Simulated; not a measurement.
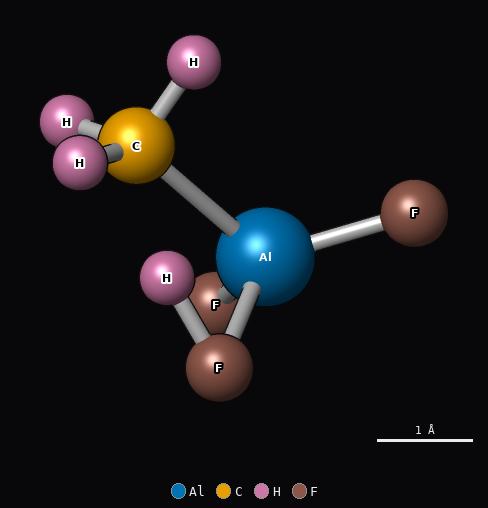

Fig. 1: The starting structure (ball-and-stick view, seen at a tilt). Sticks mark near contacts. Bond lengths as drawn: Al–C 2.07 Å, Al–F 1.64 to 1.83 Å, C–H 1.09 to 1.10 Å and F–H 1.11 Å.

**Molecular dynamics, with input and output: CH4AlF3 (part 1 of 3)**

CH4AlF3, computed with RHF/def2-SVP.

It belongs to a series of runs on one base structure; here: dynamics from the highest image of the converged band.

What the program printed:
```
Engine: dft, aarch64-unknown-linux-gnu
Functional definition: HF
  exchange = exact_x
  correlation = 0
962 factors; integrals over basis functions are off by at most 3.5e-4 eV
mean field evaluation 1: about -15785.3586 eV, gradient 4.4e1 eV
mean field evaluation 2: about -15785.3992 eV, gradient 4.4e1 eV
mean field evaluation 4: about -15788.8951 eV, gradient 2.4e0 eV
mean field evaluation 8: about -15788.9271 eV, gradient 2.1e-4 eV
mean field -15788.92707926 eV, -580.2323680436 hartree, gradient 3.2e-5 eV, S^2 0.000000; 0 other end points of the search recorded, 0 dependent functions left out
the calculation of the forces begins
reference -15788.92707926 eV, -580.2323680436 hartree; 25, 25 occupied and 69, 69 virtual orbitals, 962 factors
md step     0: t =     0.00 fs  T =   100.0 K  F+E_penalty+E_count = -15788.92707926 eV  E_kin = 0.090482 eV  conserved = -15788.83659726 eV  (33 SCF iters)
these checks for a lower state are left out or cut short: starts, cluster_reference, orbital_swaps, neighbouring_geometries, increment
962 factors; integrals over basis functions are off by at most 3.5e-4 eV
mean field evaluation 16: about -15788.9256 eV, gradient 5.7e-3 eV
mean field -15788.92561384 eV, -580.2323141906 hartree, gradient 6.6e-5 eV, S^2 0.000000; 0 other end points of the search recorded, 0 dependent functions left out
the calculation of the forces begins
reference -15788.92561384 eV, -580.2323141906 hartree; 25, 25 occupied and 69, 69 virtual orbitals, 962 factors
md step     1: t =     0.50 fs  T =    98.4 K  F+E_penalty+E_count = -15788.92561384 eV  E_kin = 0.089036 eV  conserved = -15788.83657772 eV  (34 SCF iters)
[... from here on the SCF iterations and repeated set-up lines of each step are left out, up to the last step ...]
md step     2: t =     1.00 fs  T =    94.5 K  F+E_penalty+E_count = -15788.92204422 eV  E_kin = 0.085512 eV  conserved = -15788.83653202 eV  (34 SCF iters)
md step     3: t =     1.50 fs  T =    89.1 K  F+E_penalty+E_count = -15788.91708273 eV  E_kin = 0.080609 eV  conserved = -15788.83647410 eV  (34 SCF iters)
md step     4: t =     2.00 fs  T =    83.1 K  F+E_penalty+E_count = -15788.91163867 eV  E_kin = 0.075219 eV  conserved = -15788.83641949 eV  (34 SCF iters)
md step     5: t =     2.50 fs  T =    77.6 K  F+E_penalty+E_count = -15788.90657234 eV  E_kin = 0.070191 eV  conserved = -15788.83638114 eV  (34 SCF iters)
md step     6: t =     3.00 fs  T =    73.1 K  F+E_penalty+E_count = -15788.90248989 eV  E_kin = 0.066124 eV  conserved = -15788.83636609 eV  (34 SCF iters)
md step     7: t =     3.50 fs  T =    69.9 K  F+E_penalty+E_count = -15788.89962989 eV  E_kin = 0.063256 eV  conserved = -15788.83637421 eV  (34 SCF iters)
md step     8: t =     4.00 fs  T =    67.9 K  F+E_penalty+E_count = -15788.89786432 eV  E_kin = 0.061466 eV  conserved = -15788.83639879 eV  (34 SCF iters)
md step     9: t =     4.50 fs  T =    66.7 K  F+E_penalty+E_count = -15788.89680837 eV  E_kin = 0.060381 eV  conserved = -15788.83642748 eV  (35 SCF iters)
md step    10: t =     5.00 fs  T =    65.8 K  F+E_penalty+E_count = -15788.89601256 eV  E_kin = 0.059566 eV  conserved = -15788.83644662 eV  (34 SCF iters)
md step    11: t =     5.50 fs  T =    64.9 K  F+E_penalty+E_count = -15788.89518027 eV  E_kin = 0.058735 eV  conserved = -15788.83644492 eV  (34 SCF iters)
md step    12: t =     6.00 fs  T =    64.0 K  F+E_penalty+E_count = -15788.89434411 eV  E_kin = 0.057926 eV  conserved = -15788.83641795 eV  (33 SCF iters)
md step    13: t =     6.50 fs  T =    63.6 K  F+E_penalty+E_count = -15788.89393222 eV  E_kin = 0.057561 eV  conserved = -15788.83637124 eV  (33 SCF iters)
md step    14: t =     7.00 fs  T =    64.5 K  F+E_penalty+E_count = -15788.89468186 eV  E_kin = 0.058362 eV  conserved = -15788.83631951 eV  (32 SCF iters)
md step    15: t =     7.50 fs  T =    67.6 K  F+E_penalty+E_count = -15788.89741214 eV  E_kin = 0.061130 eV  conserved = -15788.83628217 eV  (32 SCF iters)
md step    16: t =     8.00 fs  T =    73.4 K  F+E_penalty+E_count = -15788.90272766 eV  E_kin = 0.066451 eV  conserved = -15788.83627617 eV  (32 SCF iters)
md step    17: t =     8.50 fs  T =    82.3 K  F+E_penalty+E_count = -15788.91076404 eV  E_kin = 0.074455 eV  conserved = -15788.83630945 eV  (32 SCF iters)
md step    18: t =     9.00 fs  T =    93.6 K  F+E_penalty+E_count = -15788.92107497 eV  E_kin = 0.084697 eV  conserved = -15788.83637834 eV  (31 SCF iters)
md step    19: t =     9.50 fs  T =   106.4 K  F+E_penalty+E_count = -15788.93270034 eV  E_kin = 0.096231 eV  conserved = -15788.83646967 eV  (34 SCF iters)
md step    20: t =    10.00 fs  T =   119.2 K  F+E_penalty+E_count = -15788.94438363 eV  E_kin = 0.107818 eV  conserved = -15788.83656530 eV  (31 SCF iters)
md step    21: t =    10.50 fs  T =   130.7 K  F+E_penalty+E_count = -15788.95486934 eV  E_kin = 0.118225 eV  conserved = -15788.83664484 eV  (31 SCF iters)
md step    22: t =    11.00 fs  T =   139.9 K  F+E_penalty+E_count = -15788.96323013 eV  E_kin = 0.126544 eV  conserved = -15788.83668571 eV  (32 SCF iters)
md step    23: t =    11.50 fs  T =   146.5 K  F+E_penalty+E_count = -15788.96920834 eV  E_kin = 0.132544 eV  conserved = -15788.83666430 eV  (32 SCF iters)
md step    24: t =    12.00 fs  T =   151.4 K  F+E_penalty+E_count = -15788.97353815 eV  E_kin = 0.136972 eV  conserved = -15788.83656590 eV  (32 SCF iters)
md step    25: t =    12.50 fs  T =   156.6 K  F+E_penalty+E_count = -15788.97809014 eV  E_kin = 0.141684 eV  conserved = -15788.83640641 eV  (32 SCF iters)
md step    26: t =    13.00 fs  T =   165.0 K  F+E_penalty+E_count = -15788.98553706 eV  E_kin = 0.149286 eV  conserved = -15788.83625058 eV  (32 SCF iters)
md step    27: t =    13.50 fs  T =   179.2 K  F+E_penalty+E_count = -15788.99832701 eV  E_kin = 0.162132 eV  conserved = -15788.83619516 eV  (33 SCF iters)
md step    28: t =    14.00 fs  T =   200.0 K  F+E_penalty+E_count = -15789.01725698 eV  E_kin = 0.180949 eV  conserved = -15788.83630812 eV  (32 SCF iters)
md step    29: t =    14.50 fs  T =   225.4 K  F+E_penalty+E_count = -15789.04054315 eV  E_kin = 0.203978 eV  conserved = -15788.83656555 eV  (33 SCF iters)
md step    30: t =    15.00 fs  T =   251.3 K  F+E_penalty+E_count = -15789.06425473 eV  E_kin = 0.227402 eV  conserved = -15788.83685299 eV  (33 SCF iters)
md step    31: t =    15.50 fs  T =   273.0 K  F+E_penalty+E_count = -15789.08405610 eV  E_kin = 0.247019 eV  conserved = -15788.83703716 eV  (31 SCF iters)
md step    32: t =    16.00 fs  T =   287.5 K  F+E_penalty+E_count = -15789.09722065 eV  E_kin = 0.260178 eV  conserved = -15788.83704250 eV  (32 SCF iters)
md step    33: t =    16.50 fs  T =   295.0 K  F+E_penalty+E_count = -15789.10379188 eV  E_kin = 0.266915 eV  conserved = -15788.83687719 eV  (31 SCF iters)
md step    34: t =    17.00 fs  T =   298.2 K  F+E_penalty+E_count = -15789.10647247 eV  E_kin = 0.269861 eV  conserved = -15788.83661166 eV  (31 SCF iters)
md step    35: t =    17.50 fs  T =   301.9 K  F+E_penalty+E_count = -15789.10953285 eV  E_kin = 0.273191 eV  conserved = -15788.83634194 eV  (32 SCF iters)
md step    36: t =    18.00 fs  T =   310.7 K  F+E_penalty+E_count = -15789.11729103 eV  E_kin = 0.281130 eV  conserved = -15788.83616065 eV  (33 SCF iters)
md step    37: t =    18.50 fs  T =   327.7 K  F+E_penalty+E_count = -15789.13263244 eV  E_kin = 0.296494 eV  conserved = -15788.83613834 eV  (32 SCF iters)
md step    38: t =    19.00 fs  T =   353.2 K  F+E_penalty+E_count = -15789.15589248 eV  E_kin = 0.319584 eV  conserved = -15788.83630799 eV  (32 SCF iters)
md step    39: t =    19.50 fs  T =   384.3 K  F+E_penalty+E_count = -15789.18437111 eV  E_kin = 0.347726 eV  conserved = -15788.83664515 eV  (32 SCF iters)
md step    40: t =    20.00 fs  T =   415.3 K  F+E_penalty+E_count = -15789.21279308 eV  E_kin = 0.375748 eV  conserved = -15788.83704525 eV  (32 SCF iters)
md step    41: t =    20.50 fs  T =   439.5 K  F+E_penalty+E_count = -15789.23502510 eV  E_kin = 0.397704 eV  conserved = -15788.83732101 eV  (35 SCF iters)
md step    42: t =    21.00 fs  T =   452.8 K  F+E_penalty+E_count = -15789.24698722 eV  E_kin = 0.409718 eV  conserved = -15788.83726961 eV  (31 SCF iters)
md step    43: t =    21.50 fs  T =   456.2 K  F+E_penalty+E_count = -15789.24961968 eV  E_kin = 0.412782 eV  conserved = -15788.83683804 eV  (31 SCF iters)
md step    44: t =    22.00 fs  T =   456.6 K  F+E_penalty+E_count = -15789.24945552 eV  E_kin = 0.413182 eV  conserved = -15788.83627315 eV  (31 SCF iters)
md step    45: t =    22.50 fs  T =   462.9 K  F+E_penalty+E_count = -15789.25483361 eV  E_kin = 0.418825 eV  conserved = -15788.83600826 eV  (31 SCF iters)
md step    46: t =    23.00 fs  T =   478.9 K  F+E_penalty+E_count = -15789.26962506 eV  E_kin = 0.433361 eV  conserved = -15788.83626356 eV  (32 SCF iters)
md step    47: t =    23.50 fs  T =   501.0 K  F+E_penalty+E_count = -15789.29011897 eV  E_kin = 0.453311 eV  conserved = -15788.83680773 eV  (32 SCF iters)
md step    48: t =    24.00 fs  T =   520.7 K  F+E_penalty+E_count = -15789.30832877 eV  E_kin = 0.471122 eV  conserved = -15788.83720678 eV  (31 SCF iters)
md step    49: t =    24.50 fs  T =   531.7 K  F+E_penalty+E_count = -15789.31830923 eV  E_kin = 0.481088 eV  conserved = -15788.83722157 eV  (31 SCF iters)
md step    50: t =    25.00 fs  T =   533.7 K  F+E_penalty+E_count = -15789.31984114 eV  E_kin = 0.482927 eV  conserved = -15788.83691446 eV  (32 SCF iters)
md step    51: t =    25.50 fs  T =   531.8 K  F+E_penalty+E_count = -15789.31768098 eV  E_kin = 0.481181 eV  conserved = -15788.83649960 eV  (32 SCF iters)
md step    52: t =    26.00 fs  T =   532.9 K  F+E_penalty+E_count = -15789.31835273 eV  E_kin = 0.482171 eV  conserved = -15788.83618134 eV  (33 SCF iters)
md step    53: t =    26.50 fs  T =   542.5 K  F+E_penalty+E_count = -15789.32690993 eV  E_kin = 0.490823 eV  conserved = -15788.83608721 eV  (33 SCF iters)
md step    54: t =    27.00 fs  T =   562.1 K  F+E_penalty+E_count = -15789.34484457 eV  E_kin = 0.508585 eV  conserved = -15788.83625980 eV  (33 SCF iters)
md step    55: t =    27.50 fs  T =   588.8 K  F+E_penalty+E_count = -15789.36940389 eV  E_kin = 0.532752 eV  conserved = -15788.83665205 eV  (33 SCF iters)
md step    56: t =    28.00 fs  T =   615.9 K  F+E_penalty+E_count = -15789.39443042 eV  E_kin = 0.557322 eV  conserved = -15788.83710885 eV  (33 SCF iters)
md step    57: t =    28.50 fs  T =   636.1 K  F+E_penalty+E_count = -15789.41292896 eV  E_kin = 0.575554 eV  conserved = -15788.83737531 eV  (32 SCF iters)
md step    58: t =    29.00 fs  T =   645.3 K  F+E_penalty+E_count = -15789.42105446 eV  E_kin = 0.583845 eV  conserved = -15788.83720988 eV  (32 SCF iters)
md step    59: t =    29.50 fs  T =   646.5 K  F+E_penalty+E_count = -15789.42160225 eV  E_kin = 0.584975 eV  conserved = -15788.83662716 eV  (32 SCF iters)
md step    60: t =    30.00 fs  T =   649.2 K  F+E_penalty+E_count = -15789.42345741 eV  E_kin = 0.587412 eV  conserved = -15788.83604565 eV  (32 SCF iters)
md step    61: t =    30.50 fs  T =   662.3 K  F+E_penalty+E_count = -15789.43523894 eV  E_kin = 0.599243 eV  conserved = -15788.83599631 eV  (33 SCF iters)
md step    62: t =    31.00 fs  T =   686.4 K  F+E_penalty+E_count = -15789.45762505 eV  E_kin = 0.621068 eV  conserved = -15788.83655712 eV  (31 SCF iters)
md step    63: t =    31.50 fs  T =   712.9 K  F+E_penalty+E_count = -15789.48226043 eV  E_kin = 0.645010 eV  conserved = -15788.83724995 eV  (34 SCF iters)
md step    64: t =    32.00 fs  T =   730.6 K  F+E_penalty+E_count = -15789.49864277 eV  E_kin = 0.661085 eV  conserved = -15788.83755747 eV  (33 SCF iters)
md step    65: t =    32.50 fs  T =   734.4 K  F+E_penalty+E_count = -15789.50184265 eV  E_kin = 0.664490 eV  conserved = -15788.83735275 eV  (32 SCF iters)
md step    66: t =    33.00 fs  T =   727.1 K  F+E_penalty+E_count = -15789.49472058 eV  E_kin = 0.657870 eV  conserved = -15788.83685044 eV  (33 SCF iters)
md step    67: t =    33.50 fs  T =   716.8 K  F+E_penalty+E_count = -15789.48490849 eV  E_kin = 0.648558 eV  conserved = -15788.83635093 eV  (33 SCF iters)
md step    68: t =    34.00 fs  T =   711.9 K  F+E_penalty+E_count = -15789.48018301 eV  E_kin = 0.644108 eV  conserved = -15788.83607500 eV  (33 SCF iters)
md step    69: t =    34.50 fs  T =   717.0 K  F+E_penalty+E_count = -15789.48488714 eV  E_kin = 0.648764 eV  conserved = -15788.83612346 eV  (33 SCF iters)
md step    70: t =    35.00 fs  T =   731.4 K  F+E_penalty+E_count = -15789.49824750 eV  E_kin = 0.661767 eV  conserved = -15788.83648044 eV  (32 SCF iters)
md step    71: t =    35.50 fs  T =   748.9 K  F+E_penalty+E_count = -15789.51466157 eV  E_kin = 0.677655 eV  conserved = -15788.83700668 eV  (33 SCF iters)
md step    72: t =    36.00 fs  T =   761.0 K  F+E_penalty+E_count = -15789.52603303 eV  E_kin = 0.688597 eV  conserved = -15788.83743641 eV  (33 SCF iters)
md step    73: t =    36.50 fs  T =   761.0 K  F+E_penalty+E_count = -15789.52601778 eV  E_kin = 0.688560 eV  conserved = -15788.83745735 eV  (33 SCF iters)
md step    74: t =    37.00 fs  T =   749.1 K  F+E_penalty+E_count = -15789.51470786 eV  E_kin = 0.677765 eV  conserved = -15788.83694306 eV  (33 SCF iters)
md step    75: t =    37.50 fs  T =   733.8 K  F+E_penalty+E_count = -15789.50019088 eV  E_kin = 0.663989 eV  conserved = -15788.83620165 eV  (33 SCF iters)
md step    76: t =    38.00 fs  T =   727.0 K  F+E_penalty+E_count = -15789.49366029 eV  E_kin = 0.657815 eV  conserved = -15788.83584544 eV  (32 SCF iters)
md step    77: t =    38.50 fs  T =   734.1 K  F+E_penalty+E_count = -15789.50042553 eV  E_kin = 0.664235 eV  conserved = -15788.83619042 eV  (32 SCF iters)
md step    78: t =    39.00 fs  T =   749.9 K  F+E_penalty+E_count = -15789.51537781 eV  E_kin = 0.678482 eV  conserved = -15788.83689556 eV  (32 SCF iters)
md step    79: t =    39.50 fs  T =   763.1 K  F+E_penalty+E_count = -15789.52786421 eV  E_kin = 0.690500 eV  conserved = -15788.83736396 eV  (32 SCF iters)
md step    80: t =    40.00 fs  T =   766.1 K  F+E_penalty+E_count = -15789.53047151 eV  E_kin = 0.693150 eV  conserved = -15788.83732132 eV  (32 SCF iters)
md step    81: t =    40.50 fs  T =   758.7 K  F+E_penalty+E_count = -15789.52343077 eV  E_kin = 0.686522 eV  conserved = -15788.83690835 eV  (32 SCF iters)
md step    82: t =    41.00 fs  T =   747.6 K  F+E_penalty+E_count = -15789.51282823 eV  E_kin = 0.676402 eV  conserved = -15788.83642664 eV  (32 SCF iters)
md step    83: t =    41.50 fs  T =   740.4 K  F+E_penalty+E_count = -15789.50606085 eV  E_kin = 0.669939 eV  conserved = -15788.83612231 eV  (33 SCF iters)
md step    84: t =    42.00 fs  T =   742.4 K  F+E_penalty+E_count = -15789.50788175 eV  E_kin = 0.671762 eV  conserved = -15788.83612023 eV  (35 SCF iters)
md step    85: t =    42.50 fs  T =   753.6 K  F+E_penalty+E_count = -15789.51830839 eV  E_kin = 0.681881 eV  conserved = -15788.83642738 eV  (32 SCF iters)
md step    86: t =    43.00 fs  T =   768.7 K  F+E_penalty+E_count = -15789.53251148 eV  E_kin = 0.695580 eV  conserved = -15788.83693163 eV  (32 SCF iters)
md step    87: t =    43.50 fs  T =   779.5 K  F+E_penalty+E_count = -15789.54271609 eV  E_kin = 0.705324 eV  conserved = -15788.83739200 eV  (33 SCF iters)
md step    88: t =    44.00 fs  T =   778.7 K  F+E_penalty+E_count = -15789.54210658 eV  E_kin = 0.704616 eV  conserved = -15788.83749011 eV  (33 SCF iters)
md step    89: t =    44.50 fs  T =   765.5 K  F+E_penalty+E_count = -15789.52964941 eV  E_kin = 0.692606 eV  conserved = -15788.83704331 eV  (32 SCF iters)
md step    90: t =    45.00 fs  T =   747.4 K  F+E_penalty+E_count = -15789.51251762 eV  E_kin = 0.676230 eV  conserved = -15788.83628716 eV  (32 SCF iters)
md step    91: t =    45.50 fs  T =   736.5 K  F+E_penalty+E_count = -15789.50219899 eV  E_kin = 0.666357 eV  conserved = -15788.83584205 eV  (33 SCF iters)
md step    92: t =    46.00 fs  T =   739.6 K  F+E_penalty+E_count = -15789.50530891 eV  E_kin = 0.669177 eV  conserved = -15788.83613227 eV  (33 SCF iters)
md step    93: t =    46.50 fs  T =   752.2 K  F+E_penalty+E_count = -15789.51750924 eV  E_kin = 0.680620 eV  conserved = -15788.83688959 eV  (37 SCF iters)
md step    94: t =    47.00 fs  T =   762.5 K  F+E_penalty+E_count = -15789.52734549 eV  E_kin = 0.689882 eV  conserved = -15788.83746375 eV  (37 SCF iters)
md step    95: t =    47.50 fs  T =   760.7 K  F+E_penalty+E_count = -15789.52576808 eV  E_kin = 0.688284 eV  conserved = -15788.83748455 eV  (37 SCF iters)
md step    96: t =    48.00 fs  T =   745.9 K  F+E_penalty+E_count = -15789.51198496 eV  E_kin = 0.674937 eV  conserved = -15788.83704771 eV  (37 SCF iters)
```

Run time: the run behind this (9 atoms in its input) took 5.6 min on one thread of Arm Neoverse V1, with a peak memory of 0.17 GiB. Command: `dft run input.yaml --threads 1 --pin off --max-ram 2048MiB --backend cpu --events-out ev --progress --plain --runs-dir out`. The host was shared, and the program was a development build.
